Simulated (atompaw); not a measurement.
# Pseudopotential generation for Pt

- system: platinum (Pt, Z = 78), core [Xe] 4f14, reference valence 5d9 6s1 6p0, valence charge 10.
- method: PAW (atompaw) potential, LDA (PW92), scalar-relativistic, made with atompaw 4.2.0.5

**Key numbers**

- outcome: generated
- cutoffs needed: 30 Ry and 45 Ry (the cutoffs, on a coarse ladder, from which the occupation-weighted sum of valence levels, in a spherical-Bessel basis at the reference potential, stays within 10 and 1 mRy of its value at 400 Ry); ghost states and empty shells don't enter this sum
- ghost test: no ghost state below the valence levels in the s, p, d, f channels (spherical-Bessel basis up to 400 Ry, 20 bohr box)
- lowest eigenvalue of the overlap operator S in a Bessel basis (separate test): 0.51 (d channel)
- overlap eigenvalues printed by atompaw (projector basis): 0.0271, 0.427, 0.681, 25.5, 51.6, 234
- share of each valence orbital outside the PAW sphere: 6s 40 %, 6p 81 %, 5d 7 %
- range over which the phases arctan(r u′/u) at the test radius agree within 0.05 rad (a looser test near the poles than one of phase shifts): s: up to about 3.4 Ry; p: up to about 3.8 Ry; d: over the whole range computed
- valence energy, all-electron and PAW: −726.3214 and −726.3214 Ry
- hardware: 1 CPU thread, shared host
- wall time: 9.6 s

**Input**
```
Pt 78
LDA-PW scalarrelativistic loggrid 2001 logderivrange -2 5 176
6 6 5 4 0 0
6 0 1
6 1 0
5 2 9
0 0 0
c
c
c
c
c
v
c
c
c
c
v
c
c
v
c
2
3.00 1.64 2.65 1.75
y
2.45
n
y
1.55
n
y
0.75
n
custom rrkj vanderbiltortho besselshape
bessel
3.00
3.00
3.00
3.00
2.00
3.00
```

The lines that ask for output files, and the closing END, are left off the end of the input.

Launched with:
```bash
atompaw < Pt.input > Pt.log
```

**The program's output**
```
 Completed calculations for Pt (AE)

 Exchange-correlation type: LDA, Perdew-Wang correlation

 Radial integration grid is logarithmic
 r0 =   8.7953405E-05 h =   6.8603656E-03   n =      2001 rmax =   8.0000000E+01

 Scalar relativistic calculation

 AEatom converged in  40 iterations
   nz     =  78.00
   delta  =       1.077805472031E-14

 All Electron Orbital energies:
  n  l      occupancy      energy
  1  0      2.0000000E+00 -5.7605044E+03
  2  0      2.0000000E+00 -1.0120601E+03
  3  0      2.0000000E+00 -2.3769950E+02
  4  0      2.0000000E+00 -5.1029784E+01
  5  0      2.0000000E+00 -7.5116997E+00
  6  0      1.0000000E+00 -4.3817493E-01
  2  1      6.0000000E+00 -8.7735641E+02
  3  1      6.0000000E+00 -1.9848211E+02
  4  1      6.0000000E+00 -3.8165811E+01
  5  1      6.0000000E+00 -4.1369512E+00
  6  1      0.0000000E+00 -7.0332555E-02
  3  2      1.0000000E+01 -1.5590594E+02
  4  2      1.0000000E+01 -2.2547794E+01
  5  2      9.0000000E+00 -4.6858161E-01
  4  3      1.4000000E+01 -5.1818893E+00

 Total energy
   Total                    :   -36806.47582100653381

 ---
 Completed calculations for Pt (SC)

 Exchange-correlation type: LDA, Perdew-Wang correlation

 Radial integration grid is logarithmic
 r0 =   8.7953405E-05 h =   6.8603656E-03   n =      2001 rmax =   8.0000000E+01

 Scalar relativistic calculation

 SCatom converged in   4 iterations
   nz     =  78.00
   delta  =       2.492181668372E-15

 Valence Electron Orbital energies:
  n  l      occupancy      energy
   6  0      1.0000000E+00 -4.3817493E-01
   6  1      0.0000000E+00 -7.0332554E-02
   5  2      9.0000000E+00 -4.6858160E-01

 Total energy
   Total                    :   -36806.47582096092810
   Valence                  :     -726.32139637983983

 PAW parameters:
       lmax =            2
         rc =    3.0124201792724921
        irc =         1523
   rc_shape =    1.6470856138962797
    rc_vloc =    2.6624676599279287
    rc_core =    1.7519928630350505
   Vloc: truncated form - Vps(r)=A.sin(qr)/r for r<rc
   Projector type: RRKJ pseudization + Vanderbilt ortho.
   Bessel compensation charge shape zeroed at   1.6471E+00

 Number of basis functions     6
 No.   n  nodes  l      Energy         Cp coeff         Occ
  1    6    5    0   -0.4381749E+00  0.6185496E+01  0.1000000E+01
  2  999    6    0    0.2450000E+01  0.1705219E+01  0.0000000E+00
  3    6    4    1   -0.7033255E-01  0.1022208E+03  0.0000000E+00
  4  999    5    1    0.1550000E+01  0.3402221E+00  0.0000000E+00
  5    5    2    2   -0.4685816E+00 -0.2990704E+00  0.9000000E+01
  6  999    3    2    0.7500000E+00  0.3755811E+01  0.0000000E+00

 Eigenvalues of overlap operator (in the basis of projectors):
    1        2.71320319E-02
    2        4.26827377E-01
    3        6.80713527E-01
    4        2.54742473E+01
    5        5.15539521E+01
    6        2.34055876E+02

 Orbital leakage outside PAW augmentation regions
   orb  is_core?  %out_of_sphere
   1 0    T           0.00
   2 0    T           0.00
   3 0    T           0.00
   4 0    T           0.00
   5 0    T           0.00
   6 0    F          39.69
   2 1    T           0.00
   3 1    T          -0.00
   4 1    T           0.00
   5 1    T           0.05
   6 1    F          80.57
   3 2    T           0.00
   4 2    T           0.00
   5 2    F           6.57
   4 3    T           0.00

 Summary of PAW energies
   Total valence energy     :   -726.32140085326716
   Smooth energy            :     96.88175793212045
   One center               :   -823.20315878538759
   Smooth kinetic           :     29.56856364614757
   Vloc energy              :     22.51317887104214
   Smooth exch-corr         :    -13.96621587414660
   One-center xc            :   -673.88103588822173
```

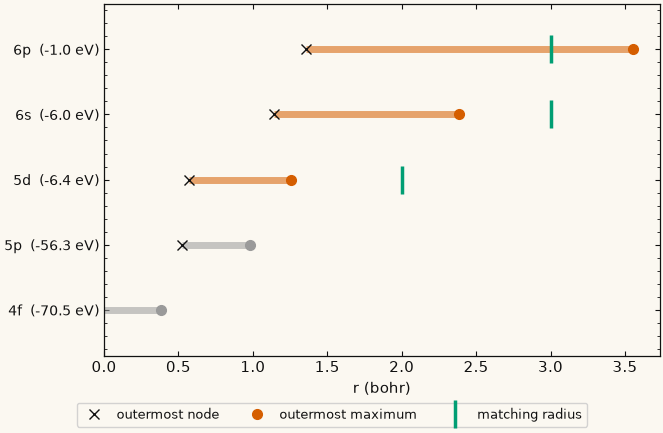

Outer shells of the all-electron reference atom: each bar runs from the outermost node (or the nucleus) to the outermost maximum of u(r); the tick is the radius chosen for the pseudo-wave. Shells without a tick have no pseudo-wave of their own. Levels, nodes and maxima are from ld1.x, scalar-relativistic.

- Radii against the shells: 5d: 2.00 bohr, outside the maximum; 6s: 3.00 bohr, outside the maximum; 6p: 3.00 bohr, between node and maximum.

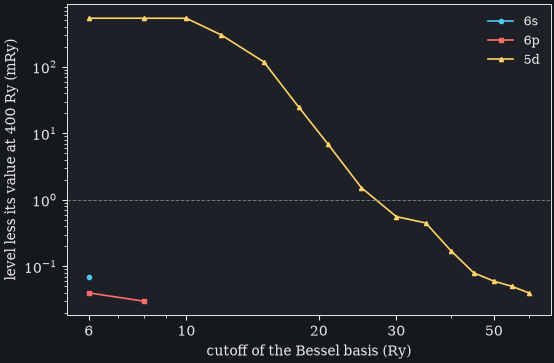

The pseudo-atom Hamiltonian at the reference potential is diagonalised in spherical Bessel functions (20 bohr box) up to the cutoff. Curves: distance of each valence level from its value at 400 Ry.

- Hardest occupied shell: 5d: its level needs 30 Ry to come within 1 mRy, against 6 Ry or less for 6s.
- Cutoffs from which each level stays within 1 mRy: 6s: 6 Ry or less; 6p: 6 Ry or less; 5d: 30 Ry.
- Cutoffs for 10 and 1 mRy in the occupation-weighted sum of levels: 30 Ry and 45 Ry, on the ladder of cutoffs that was run.

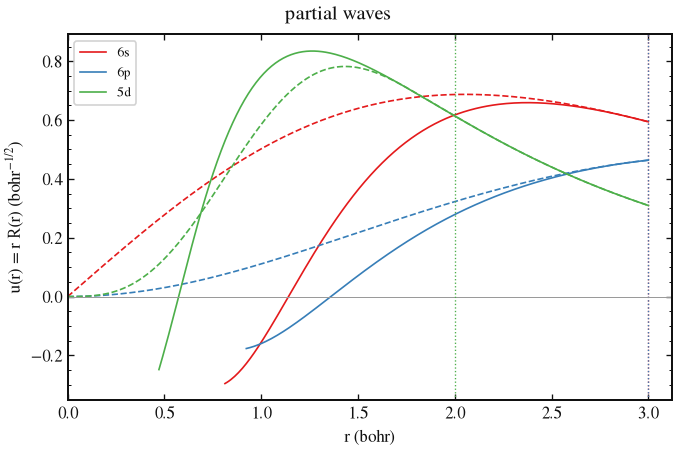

Pseudo-waves (dashed) against the all-electron radial functions (solid). Dotted lines mark the matching radii. The innermost oscillations of some all-electron curves aren't drawn. Pseudo-waves: 6s has no node; 6p has no node; 5d has no node.
